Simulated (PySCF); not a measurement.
# GaHS: geometry relaxation

GaHS, computed with PBE0-D3(BJ)/def2-TZVPD geometry optimisation, gas phase (PySCF 2.14.0).

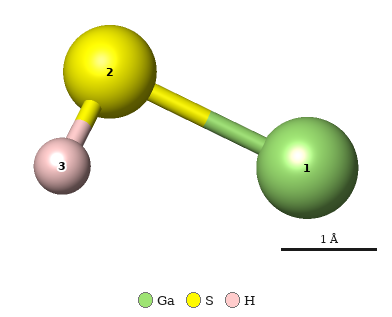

*The structure as given in the input (ball-and-stick view, seen at a tilt; atoms are numbered from 1 in the order of the input). Sticks mark near contacts.*

Bond lengths as drawn: Ga–S 2.32 Å and H–S 1.33 Å.

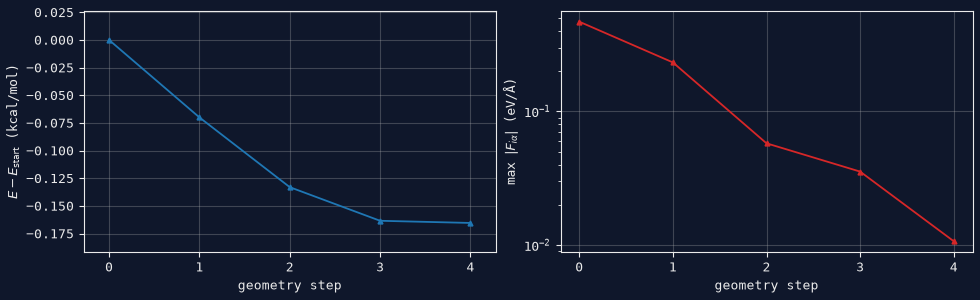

*Progress of the relaxation, step by step (steps are counted from 0).*

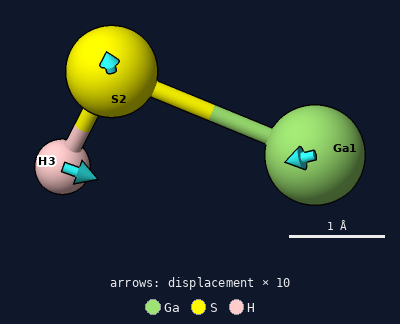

*The starting structure with the displacements as teal arrows, magnified 10 times (ball-and-stick view, seen at a tilt). The two geometries are laid on each other by the best rigid fit.*

H3 moves most after the best rigid fit: 0.041 Å. By element the largest moves are H 0.041 Å, Ga 0.036 Å, S 0.025 Å. Among the contacts that change: S2–H3 1.329 → 1.346 Å, Ga1–S2 2.317 → 2.304 Å. Among the angles that change: Ga1–S2–H3 92.9° → 89.4°. The energy falls by 0.17 kcal/mol in 4 geometry steps. The largest force component goes from 0.47 to 0.011 eV/Å. (Atoms are counted from 1 in the order of the input.)

The input that produced these results follows, with the program's output.

Input file
```
{"job": {"xc": "PBE0", "basis": "def2-TZVPD", "d3": "d3bj", "grid": 3, "kind": "geom", "shake": 0.01}, "charge": 0, "multiplicity": 1, "parts": [{"atoms": "0-0", "charge": 1, "multiplicity": 1}, {"atoms": "1-2", "charge": -1, "multiplicity": 1}]}
Ga     0.293225     0.113555     0.159814
S      2.085561     0.116048     1.627522
H      2.417836     1.366338     1.324236
```

The first line tells a small driver script what to run in PySCF; the rest is the geometry in Å.

Command:
```bash
OMP_NUM_THREADS=1 python <driver script> task.json out
```

Log
```
step   0  E = -2323.30209609  max force = 0.009133
step   1  E = -2323.30220764  max force = 0.004527
step   2  E = -2323.30230811  max force = 0.001124
step   3  E = -2323.30235653  max force = 0.000690
step   4  E = -2323.30235968  max force = 0.000207
optimisation converged
```

Trajectory as extended XYZ (Å, eV, eV/Å), 5 frames, from step=0 to step=4
```
3
Properties=species:S:1:pos:R:3:forces:R:3 step=0 energy=-63220.27018
Ga    0.2932    0.1136    0.1598    0.0941   0.0332   0.0622
S     2.0856    0.1161    1.6275   -0.1630  -0.4696   0.0833
H     2.4178    1.3663    1.3242    0.0690   0.4365  -0.1455
3
Properties=species:S:1:pos:R:3:forces:R:3 step=1 energy=-63220.27321
Ga    0.0802    0.5550    0.6441   -0.0014  -0.0457   0.0143
S     2.1597   -0.1088    1.3876   -0.0154   0.2328  -0.0798
H     2.5567    1.1497    1.0799    0.0168  -0.1871   0.0655
3
Properties=species:S:1:pos:R:3:forces:R:3 step=2 energy=-63220.27595
Ga    0.0708    0.5488    0.6435   -0.0058  -0.0279   0.0074
S     2.1550   -0.1000    1.3835   -0.0336   0.0578  -0.0277
H     2.5709    1.1470    1.0845    0.0394  -0.0299   0.0203
3
Properties=species:S:1:pos:R:3:forces:R:3 step=3 energy=-63220.27726
Ga    0.0566    0.5400    0.6428   -0.0057  -0.0046  -0.0001
S     2.1471   -0.0901    1.3783   -0.0174  -0.0309   0.0051
H     2.5930    1.1460    1.0905    0.0231   0.0355  -0.0050
3
Properties=species:S:1:pos:R:3:forces:R:3 step=4 energy=-63220.27735
Ga    0.0529    0.5379    0.6425   -0.0020   0.0000  -0.0006
S     2.1450   -0.0884    1.3772   -0.0027  -0.0106   0.0022
H     2.5987    1.1465    1.0918    0.0047   0.0107  -0.0016
```

Summary

| quantity | value |
| --- | --- |
| outcome | converged |
| total energy | −2323.302360 hartree |
| dipole moment | 1.78 D |
| point group | Cs |
| hardware | 1 CPU thread, shared host |
| wall time | 22 s |
| peak memory | 0.46 GiB |

Hardware used: one thread of Intel Xeon Platinum 8259CL. The machine was shared with other jobs.
